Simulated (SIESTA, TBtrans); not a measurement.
**17 atomic layers of GaP(001), P-terminated, between Pt(100) leads (relaxed at zero bias, lead layers held): electron transport**

A study of how the conductance of 17 atomic layers of GaP(001), P-terminated, between Pt(100) leads (relaxed at zero bias, lead layers held) changes with the level of theory. The current runs along the third cell vector; the first and last atoms are layers of the leads.

Program: SIESTA 5.4.2 and TBtrans 5.4.2. Level of theory: PBE, numerical atomic orbitals (DZP), PseudoDojo norm-conserving files converted to PSML; other levels are named step by step, in the first sound run; inputs show where later runs differ. Results are calculated unless marked as measured.

## Step 1: The starting structure

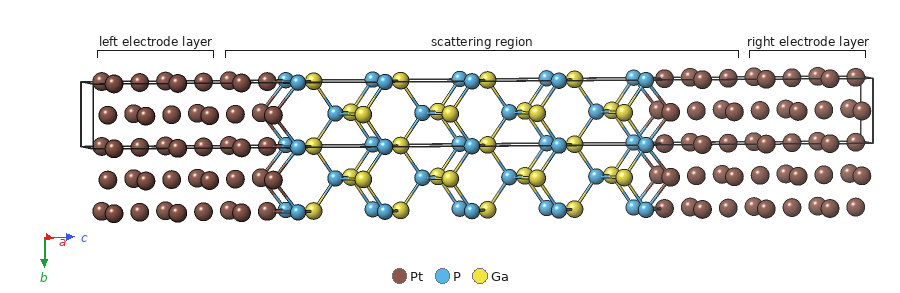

The cell as given, from the side, with the c axis across the page (platinum brown, phosphorus blue, gallium yellow). 1×2×1 cells are drawn. Some periodic images of atoms are drawn too.

The cell holds 43 atoms: 26 Pt, 9 P and 8 Ga. Cell: a = 3.970 Å, b = 3.970 Å, c = 48.556 Å, α = 90.0°, β = 90.0°, γ = 90.0°. Regions: left electrode layer, 8 atoms (8 Pt); scattering region, 27 atoms (10 Pt, 9 P and 8 Ga); right electrode layer, 8 atoms (8 Pt). The structure's axis is c.

## Step 2: Relaxation with the leads held

The cell was put together by a script, and a conductance hangs on how the channel binds, so the channel relaxes first, in a cell of fixed length. The input lists the atoms that are held; the electrode layers are among them, since they must match the electrode run.

File RELAX.fdf:

```
SystemLabel RELAX
NumberOfAtoms 43
NumberOfSpecies 3
%block ChemicalSpeciesLabel
  1 78 Pt
  2 15 P
  3 31 Ga
%endblock ChemicalSpeciesLabel
LatticeConstant 1.0 Ang
%block LatticeVectors
  3.970000 0.000000 0.000000
  0.000000 3.970000 0.000000
  0.000000 0.000000 48.556437
%endblock LatticeVectors
AtomicCoordinatesFormat Ang
%block AtomicCoordinatesAndAtomicSpecies
  0.000000 0.000000 0.992500 1
  1.985000 1.985000 0.992500 1
  1.985000 0.000000 2.977500 1
  0.000000 1.985000 2.977500 1
  0.000000 0.000000 4.962500 1
  1.985000 1.985000 4.962500 1
  1.985000 0.000000 6.947500 1
  0.000000 1.985000 6.947500 1
  0.000000 0.000000 8.932500 1
  1.985000 1.985000 8.932500 1
  1.985000 0.000000 10.917500 1
  0.000000 1.985000 10.917500 1
  0.000000 0.000000 12.453688 2
  1.985000 0.000000 13.807692 3
  1.985000 1.985000 15.161696 2
  0.000000 1.985000 16.515700 3
  0.000000 0.000000 17.869703 2
  1.985000 0.000000 19.223707 3
  1.985000 1.985000 20.577711 2
  0.000000 1.985000 21.931715 3
  0.000000 0.000000 23.285718 2
  1.985000 0.000000 24.639722 3
  1.985000 1.985000 25.993726 2
  0.000000 1.985000 27.347730 3
  0.000000 0.000000 28.701733 2
  1.985000 0.000000 30.055737 3
  1.985000 1.985000 31.409741 2
  0.000000 1.985000 32.763744 3
  0.000000 0.000000 34.117748 2
  1.985000 0.000000 35.653937 1
  0.000000 1.985000 35.653937 1
  0.000000 0.000000 37.638937 1
  1.985000 1.985000 37.638937 1
  1.985000 0.000000 39.623937 1
  0.000000 1.985000 39.623937 1
  0.000000 0.000000 41.608937 1
  1.985000 1.985000 41.608937 1
  1.985000 0.000000 43.593937 1
  0.000000 1.985000 43.593937 1
  0.000000 0.000000 45.578937 1
  1.985000 1.985000 45.578937 1
  1.985000 0.000000 47.563937 1
  0.000000 1.985000 47.563937 1
%endblock AtomicCoordinatesAndAtomicSpecies
XC.Functional GGA
XC.Authors PBE
PAO.BasisSize DZP
PAO.EnergyShift 0.01 Ry
PAO.SplitNorm 0.15
Mesh.Cutoff 200 Ry
ElectronicTemperature 1200 K
Spin non-polarized
MaxSCFIterations 100
SCF.MustConverge false
SCF.DM.Tolerance 0.001
SCF.H.Tolerance 0.01 eV
SCF.Mixer.Method Pulay
SCF.Mixer.Weight 0.1
SCF.Mixer.History 8
WriteMullikenPop 1
%block kgrid.MonkhorstPack
  4 0 0 0.0
  0 4 0 0.0
  0 0 1 0.0
%endblock kgrid.MonkhorstPack
Diag.ParallelOverK true
MD.TypeOfRun Broyden
MD.Steps 14
MD.MaxForceTol 0.1 eV/Ang
MD.MaxDispl 0.15 Ang
Geometry.Must.Converge false
WriteForces true
WriteMDXmol true
%block Geometry.Constraints
  atom [1 -- 8]
  atom [36 -- 43]
%endblock Geometry.Constraints
```

Started as:

```bash
$ OMP_NUM_THREADS=1 mpirun -n 4 siesta RELAX.fdf > relax.out
```

What it wrote:

```text
[set-up: chosen lines alone; mixer, timer, moment and ruler lines and repeats of a warning are left out throughout]
                           *  WELCOME TO SIESTA  *
reinit: Reading from file RELAX.fdf
reinit: System Label: RELAX
Semicore shell(s) with  8 electrons included in the valence for Pt
Semicore shell(s) with 10 electrons included in the valence for Ga
%block PAO.Basis                 # Define Basis set
# WARNING: This information might be incomplete!
Pt                    5                    # Species label, number of l-shells
 n=5   0   1                         # n, l, Nzeta
   2.496
   1.000
 n=6   0   2                         # n, l, Nzeta
   6.393      4.658
   1.000      1.000
 n=5   1   1                         # n, l, Nzeta
   2.949
   1.000
 n=6   1   1                         # n, l, Nzeta
   6.393
   1.000
 n=5   2   2                         # n, l, Nzeta
   4.859      3.270
   1.000      1.000
P                     2                    # Species label, number of l-shells
 n=3   0   2                         # n, l, Nzeta
   4.859      3.414
   1.000      1.000
 n=3   1   2 P   1                   # n, l, Nzeta, Polarization, NzetaPol
   6.081      4.321
   1.000      1.000
Ga                    4                    # Species label, number of l-shells
 n=4   0   2                         # n, l, Nzeta
   5.761      4.135
   1.000      1.000
 n=4   1   2                         # n, l, Nzeta
   7.969      5.866
   1.000      1.000
 n=3   2   1                         # n, l, Nzeta
   3.094
   1.000
 n=4   2   1                         # n, l, Nzeta
   7.969
   1.000
%endblock PAO.Basis
siesta: System type = bulk
initatomlists: Number of atoms, orbitals, and projectors:     43   755  1138
redata: Spin configuration                          = none
redata: Mesh Cutoff                                 =   200.0000 Ry
redata: Max. number of SCF Iter                     =      100
Total number of electrons:   617.000000
siesta: k-grid: Number of k-points = 11
  [ 1 -- 8 ]
  [ 36 -- 43 ]
                        Begin Broyden opt. move =      0
Attempting to read DM from file... Failed...
InitMesh: MESH = 36 x 36 x 432 = 559872
InitMesh: Mesh cutoff (required, used) =   200.000   218.764 Ry
[...]
iscf     Eharris(eV)        E_KS(eV)     FreeEng(eV)     dDmax    Ef(eV) dHmax(eV)
   scf:    1   -73431.475609   -98289.480154   -98291.033291  0.992583 -0.164856807.761068
   scf:    2  3543735.742384  1035167.513630  1035167.061367 99.513841-30.170358**********
   scf:    3   -64978.639698   -67082.362948   -67083.245899100.033179 -1.582405**********
   scf:    4   -61260.699022   -82636.018133   -82636.452861 21.308135 -2.642756**********
   scf:    5  -114242.348977  -110335.670995  -110336.984053  0.588284 -2.448047122.986478
   scf:    6  -107622.302825  -109644.269092  -109645.471400  0.303749 -2.096118253.871036
   scf:    7  -110517.678472  -110661.778023  -110663.178148  0.321036 -1.889812 26.049425
   scf:    8  -110561.555882  -110646.493999  -110647.890054  0.098532 -2.029740 41.504178
   scf:    9  -110606.900799  -110660.320459  -110661.720068  0.198046 -2.596497 32.773494
   scf:   10  -110648.125329  -110678.773352  -110680.228564  0.131573 -2.408964 27.741824
   scf:   11  -110689.841225  -110693.883352  -110695.341282  0.078072 -2.523829 13.734822
   scf:   12  -110697.812016  -110700.009323  -110701.508711  0.132310 -2.868072 12.896752
[... 98 or more further cycles, with the geometry moves between them ...]
   scf:    5  -110704.589261  -110703.582255  -110705.086709  0.029936 -2.793033  5.711609
   scf:    6  -110703.025041  -110704.083001  -110705.591713  0.012798 -2.786753  3.830746
   scf:    7  -110704.337167  -110704.230487  -110705.738686  0.002272 -2.786161  3.053782
   scf:    8  -110704.284061  -110704.259383  -110705.767750  0.001088 -2.784676  2.739144
   scf:    9  -110704.343036  -110704.304146  -110705.812715  0.000609 -2.783439  2.112440
   scf:   10  -110704.389297  -110704.367597  -110705.877194  0.001420 -2.779108  0.440054
   scf:   11  -110704.370466  -110704.370813  -110705.880434  0.000522 -2.778124  0.048293
   scf:   12  -110704.370875  -110704.370890  -110705.880462  0.000178 -2.778127  0.048410
   scf:   13  -110704.370829  -110704.370872  -110705.880480  0.000093 -2.778068  0.033323
   scf:   14  -110704.370741  -110704.370815  -110705.880490  0.000087 -2.777966  0.028126
   scf:   15  -110704.370882  -110704.370859  -110705.880501  0.000057 -2.778003  0.013868
   scf:   16  -110704.370831  -110704.370847  -110705.880504  0.000035 -2.777969  0.005654
SCF Convergence by DM+H criterion
max |DM_out - DM_in|         :     0.0000350813
max |H_out - H_in|      (eV) :     0.0056535288
SCF cycle converged after 16 iterations
[...]
siesta: E_KS(eV) =          -110704.3708
[...]
Max    0.044620    constrained
[...]
outcoor: Relaxed atomic coordinates (Ang):
[...]
siesta: Final energy (eV):
siesta:  Band Struct. =  -17588.636055
siesta:       Kinetic =   40617.791395
siesta:       Hartree =  468330.014625
siesta:         Edftu =       0.000000
siesta:       Eso     =       0.000000
siesta:    Ext. field =       0.000000
siesta:         Exch. =  -20552.602531
siesta:         Corr. =   -1313.797706
siesta:     Bulk bias =       0.000000
siesta:   Exch.-corr. =  -21866.400237
siesta:  Ion-electron = -979335.706028
siesta:       Ion-ion =  381549.929397
siesta:       Ekinion =       0.000000
siesta: D3 dispersion =       0.000000
siesta:         Total = -110704.370847
siesta:         Fermi =      -2.777969
[...]
WARNING: BASIS_ENTHALPY and BASIS_HARRIS_ENTHALPY files are deprecated. They will be removed in future releases.
[...]
Job completed
Job completed
```

Run time: 13 min. Hardware: 4 MPI ranks of Arm Neoverse V2, shared host; peak memory 1.5 GiB.

The steps of the relaxation:

| step | energy less that of the first step (eV) |
| --- | --- |
| 1 | 0.0000 |
| 2 | -0.2056 |
| 3 | -0.3944 |
| 4 | -0.4070 |

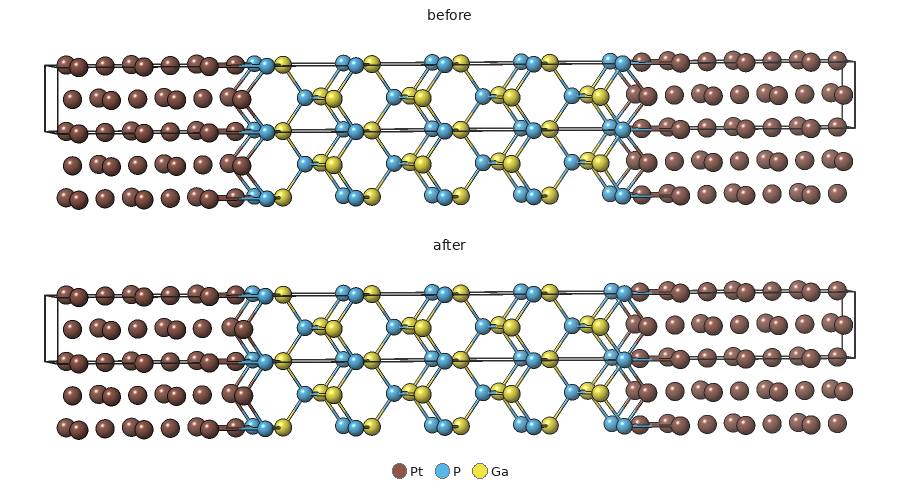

Before and after, at one scale.

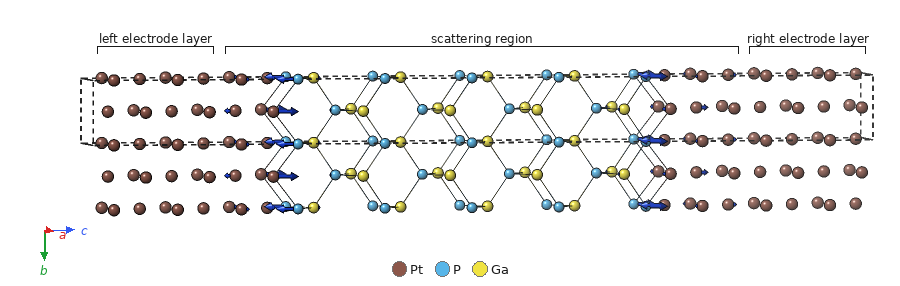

Displacements in the relaxation, exaggerated; the longest in the cell stands for 0.12 Å. 1×2×1 cells are drawn. Some periodic images of atoms are drawn too.

The atoms that moved most (Å):

| atom | dx | dy | dz | length |
| --- | --- | --- | --- | --- |
| Pt12 | 0.000 | 0.000 | 0.116 | 0.116 |
| Pt30 | 0.000 | 0.000 | -0.115 | 0.115 |
| P13 | 0.000 | 0.000 | -0.100 | 0.100 |
| P29 | 0.000 | 0.000 | 0.100 | 0.100 |
| Pt33 | 0.000 | 0.000 | 0.041 | 0.041 |
| Pt10 | 0.000 | 0.000 | -0.037 | 0.037 |
| Pt34 | 0.000 | 0.000 | 0.021 | 0.021 |
| Pt31 | 0.000 | 0.000 | -0.020 | 0.020 |

This step gave:

- free energy: -110705.8805 eV
- Fermi energy: -2.778 eV
- orbitals: 755
- largest force component on a free atom: 0.04462 eV/Å
- geometry steps: 5

The path lists 4 of the run's 5 geometries; the energy of the last one is missing from the table. From the first geometry to the last the energy changes by -0.409 eV.

## Step 3: One principal layer of the lead

This step: PBE, numerical atomic orbitals (DZP), PseudoDojo norm-conserving files converted to PSML; periodic bulk run (SIESTA 5.4.2).

System of this step: principal layer of the lead. The cell holds 8 atoms: 8 Pt. Its edges and angles: a = 3.970 Å, b = 3.970 Å, c = 7.940 Å, α = 90.0°, β = 90.0°, γ = 90.0°. The structure's axis is c.

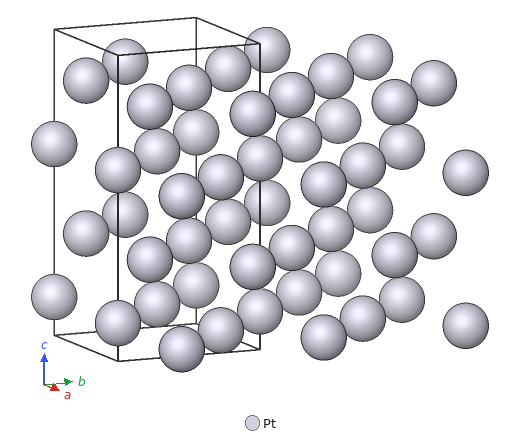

The cell of this step (platinum light grey). 2×2×1 cells are drawn. Some periodic images of atoms are drawn too.

The half-infinite leads enter through self-energies, which come from the Hamiltonian of one bulk principal layer. This run also gives the lead's Fermi level, to which the junction is matched.

File ELEC.fdf:

```
SystemLabel ELEC
NumberOfAtoms 8
NumberOfSpecies 3
%block ChemicalSpeciesLabel
  1 78 Pt
  2 15 P
  3 31 Ga
%endblock ChemicalSpeciesLabel
LatticeConstant 1.0 Ang
%block LatticeVectors
  3.970000 0.000000 0.000000
  0.000000 3.970000 0.000000
  0.000000 0.000000 7.940000
%endblock LatticeVectors
AtomicCoordinatesFormat Ang
%block AtomicCoordinatesAndAtomicSpecies
  0.000000 0.000000 0.992500 1
  1.985000 1.985000 0.992500 1
  1.985000 0.000000 2.977500 1
  0.000000 1.985000 2.977500 1
  0.000000 0.000000 4.962500 1
  1.985000 1.985000 4.962500 1
  1.985000 0.000000 6.947500 1
  0.000000 1.985000 6.947500 1
%endblock AtomicCoordinatesAndAtomicSpecies
XC.Functional GGA
XC.Authors PBE
PAO.BasisSize DZP
PAO.EnergyShift 0.01 Ry
PAO.SplitNorm 0.15
Mesh.Cutoff 300 Ry
ElectronicTemperature 300 K
Spin non-polarized
MaxSCFIterations 200
SCF.MustConverge true
SCF.DM.Tolerance 0.0001
SCF.H.Tolerance 0.001 eV
SCF.Mixer.Method Pulay
SCF.Mixer.Weight 0.05
SCF.Mixer.History 10
WriteMullikenPop 1
%block kgrid.MonkhorstPack
  8 0 0 0.0
  0 8 0 0.0
  0 0 12 0.0
%endblock kgrid.MonkhorstPack
Diag.ParallelOverK true
TS.HS.Save true
TS.DE.Save true
```

Started as:

```bash
$ OMP_NUM_THREADS=1 mpirun -n 4 siesta ELEC.fdf > periodic.lead.out
```

What it wrote:

```text
[set-up: chosen lines alone; mixer, timer, moment and ruler lines and repeats of a warning are left out throughout]
                           *  WELCOME TO SIESTA  *
reinit: Reading from file ELEC.fdf
reinit: System Label: ELEC
Semicore shell(s) with  8 electrons included in the valence for Pt
Semicore shell(s) with 10 electrons included in the valence for Ga
%block PAO.Basis                 # Define Basis set
# WARNING: This information might be incomplete!
Pt                    5                    # Species label, number of l-shells
 n=5   0   1                         # n, l, Nzeta
   2.496
   1.000
 n=6   0   2                         # n, l, Nzeta
   6.393      4.658
   1.000      1.000
 n=5   1   1                         # n, l, Nzeta
   2.949
   1.000
 n=6   1   1                         # n, l, Nzeta
   6.393
   1.000
 n=5   2   2                         # n, l, Nzeta
   4.859      3.270
   1.000      1.000
P                     2                    # Species label, number of l-shells
 n=3   0   2                         # n, l, Nzeta
   4.859      3.414
   1.000      1.000
 n=3   1   2 P   1                   # n, l, Nzeta, Polarization, NzetaPol
   6.081      4.321
   1.000      1.000
Ga                    4                    # Species label, number of l-shells
 n=4   0   2                         # n, l, Nzeta
   5.761      4.135
   1.000      1.000
 n=4   1   2                         # n, l, Nzeta
   7.969      5.866
   1.000      1.000
 n=3   2   1                         # n, l, Nzeta
   3.094
   1.000
 n=4   2   1                         # n, l, Nzeta
   7.969
   1.000
%endblock PAO.Basis
siesta: System type = bulk
initatomlists: Number of atoms, orbitals, and projectors:      8   152   256
redata: Spin configuration                          = none
redata: Mesh Cutoff                                 =   300.0000 Ry
redata: Max. number of SCF Iter                     =      200
Total number of electrons:   144.000000
siesta: k-grid: Number of k-points = 424
Attempting to read DM from file... Failed...
InitMesh: MESH = 48 x 48 x 90 = 207360
InitMesh: Mesh cutoff (required, used) =   300.000   355.096 Ry
[...]
iscf     Eharris(eV)        E_KS(eV)     FreeEng(eV)     dDmax    Ef(eV) dHmax(eV)
   scf:    1   -28371.127373   -28402.120645   -28402.149347  1.024533  0.466691  9.488851
   scf:    2   -28409.007988   -28405.614736   -28405.644278  0.077536  0.211273  8.510720
   scf:    3   -28426.274392   -28419.865586   -28419.902505  0.588561 -2.044163  0.101860
   scf:    4   -28419.871325   -28419.872344   -28419.909075  0.014690 -1.982768  0.155258
   scf:    5   -28419.874592   -28419.873744   -28419.911260  0.011533 -2.054573  0.011317
   scf:    6   -28419.873745   -28419.873745   -28419.911264  0.000118 -2.055221  0.009503
   scf:    7   -28419.873738   -28419.873744   -28419.911273  0.000676 -2.060501  0.000355
mix: Pulay -- inversion failed, > SVD [rank/size] 3 / 6
   scf:    8   -28419.873744   -28419.873744   -28419.911273  0.000019 -2.060435  0.000077
SCF Convergence by DM+H criterion
max |DM_out - DM_in|         :     0.0000192685
max |H_out - H_in|      (eV) :     0.0000774603
SCF cycle converged after 8 iterations
[...]
siesta: E_KS(eV) =           -28419.8737
[...]
Max    0.005025    constrained
[...]
siesta: Final energy (eV):
siesta:  Band Struct. =   -4672.665857
siesta:       Kinetic =    8100.713363
siesta:       Hartree =    4254.473955
siesta:         Edftu =       0.000000
siesta:       Eso     =       0.000000
siesta:    Ext. field =       0.000000
siesta:         Exch. =   -4855.865259
siesta:         Corr. =    -313.940213
siesta:     Bulk bias =       0.000000
siesta:   Exch.-corr. =   -5169.805471
siesta:  Ion-electron =  -17576.542011
siesta:       Ion-ion =  -18028.713579
siesta:       Ekinion =       0.000000
siesta: D3 dispersion =       0.000000
siesta:         Total =  -28419.873744
siesta:         Fermi =      -2.060435
[...]
WARNING: BASIS_ENTHALPY and BASIS_HARRIS_ENTHALPY files are deprecated. They will be removed in future releases.
[...]
Mulliken Atomic Populations:
Atom #   charge [q] valence [e]  Species
     1     0.000000   18.000000  Pt
     2    -0.000000   18.000000  Pt
     3     0.000000   18.000000  Pt
     4    -0.000000   18.000000  Pt
     5     0.000000   18.000000  Pt
     6    -0.000000   18.000000  Pt
     7     0.000000   18.000000  Pt
     8    -0.000000   18.000000  Pt
--------------------
 Total     0.000000
[...]
Job completed
Job completed
```

Elapsed: 22 s, on 4 MPI ranks; peak memory 0.83 GiB.

Numbers from this step:

| Property | Result |
| --- | --- |
| free energy | -28419.9113 eV |
| Fermi energy | -2.060 eV |
| orbitals | 152 |
| largest coupling past the next principal layer | 0 eV |

SIESTA lists orbital radii in bohr. The longest on the lead's atoms, 6.39 bohr, is 3.38 Å, so two such orbitals overlap up to 6.77 Å; the nearest atoms of layers two apart are 10.12 Å apart. The projectors of the pseudopotentials let the Hamiltonian reach a little farther than the overlap.

A principal layer may touch only the next one. The stored Hamiltonian has no element past the next layer.

[end of part 1 of 3]

[Logs are printed without paths, hosts, clocks, repeated set-up lines and the standing remarks that a program may print on its own settings, such as how far it seeks lower states.]

[Hosts, paths, dates, database ids (printed as entryN), source tags and the programs' standing remarks are cut or masked in the printed files.]

[The hand estimate by Mott's formula is printed only where it lies within 25 % of the full integral.]
